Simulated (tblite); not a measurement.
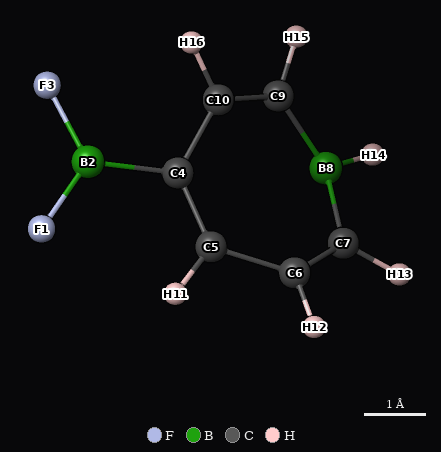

This is the input geometry for a relaxation of C$_{6}$H$_{6}$B$_{2}$F$_{2}$. Style: ball-and-stick. Shown at a tilt.

Method: GFN2-xTB geometry optimisation, gas phase (tblite).

```xyz
16

F     3.5091   -1.0313   -0.0276
B     2.6637    0.1486    0.1225
F     3.3014    1.3864    0.5225
C     1.1000    0.0666   -0.0722
C     0.5750   -1.1350   -0.4105
C    -0.8351   -1.4762   -0.7210
C    -1.9212   -0.9001   -0.2183
B    -1.9380    0.3704    0.6845
C    -0.8992    1.4975    0.4749
C     0.3597    1.3395    0.0989
H     1.2510   -1.9676   -0.5736
H    -0.9836   -2.3798   -1.2992
H    -2.8872   -1.3554   -0.4164
H    -2.9844    0.6758    1.1345
H    -1.2597    2.5152    0.6686
H     0.9408    2.2542    0.0212
```

Q: Predict the outcome.

A: H14 moves most after the best rigid fit: 0.76 Å. Largest moves by element: H 0.76 Å, B 0.47 Å, F 0.46 Å, C 0.33 Å. Near-neighbour distances that change, for instance: F1–B2 1.459 → 1.322 Å, B2–F3 1.449 → 1.320 Å, C5–C6 1.484 → 1.411 Å, C4–C10 1.482 → 1.428 Å. Among the angles between lasting bonds that change: C10–C9–H15 118.3° → 113.6°, F1–B2–F3 117.7° → 113.5°, C4–C10–H16 116.6° → 112.8°. Among other motions, torsion angles change about C4–C10 by about 25°, C5–C6 by about 25°, B8–C9 by about 20°. After 76 geometry steps the energy has fallen by 21.5 kcal/mol. The run took 0.51 s on 1 thread of Arm Neoverse V1, with other jobs on the host.

Final geometry:

```xyz
16

F     3.4343   -0.8164   -0.4253
B     2.6561    0.1893   -0.0655
F     3.3220    1.2885    0.2372
C     1.0978    0.0852   -0.0163
C     0.5532   -1.1248   -0.3981
C    -0.7834   -1.5674   -0.4931
C    -1.9338   -0.8891   -0.2177
B    -2.1067    0.5457    0.2791
C    -0.9317    1.4790    0.5489
C     0.4047    1.2574    0.4139
H     1.2846   -1.8745   -0.6813
H    -0.8729   -2.5943   -0.8379
H    -2.8380   -1.4696   -0.3794
H    -3.1956    0.9471    0.4609
H    -1.1738    2.4779    0.9009
H     1.0754    2.0750    0.6626
```

The end point in the same view:

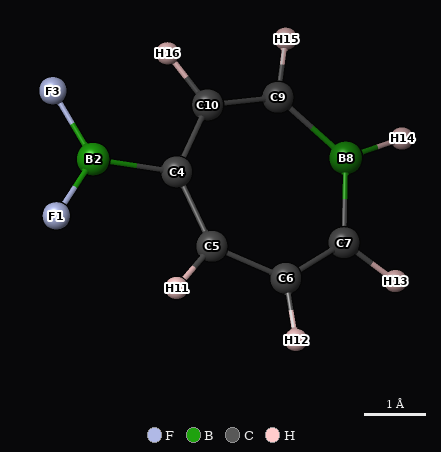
